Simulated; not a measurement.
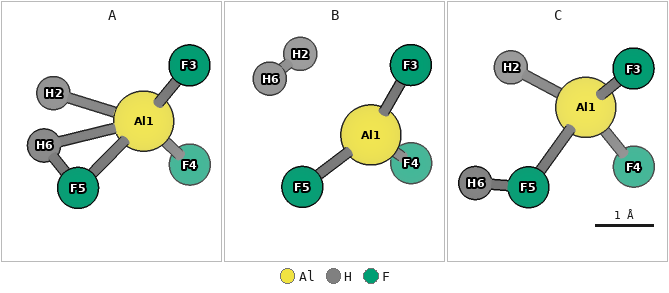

3 geometries from a converged minimum-energy path of AlH₂F₃, shuffled. The picture is a ball-and-stick view, seen from a free direction.

Method: RKS BHLYP-D4/def2-SVP. Settings: 5 movable images; climbing image; force threshold 0.05 eV/Å; iteration limit 60; starting path through a guess of the saddle point.

One of them is the converged climbing image. Which?

A. In order along the path, whose images run from 0 to 6: C (image 0, 0.0 kJ/mol), A (image 3, +34.2 kJ/mol), B (image 6, −97.1 kJ/mol). Breaking: Al1–H2 (1.56 → 1.68 at the top → 2.15 Å), F5–H6 (0.93 → 1.09 at the top → 2.42 Å). Forming: H2–H6 (2.59 → 1.15 at the top → 0.76 Å).

Run times: of two timed runs behind this, the shorter took 42 s of wall time and the longer 1.7 min, on one thread of Arm Neoverse V2. The hosts were shared, so the times are rough. The program was a development build.
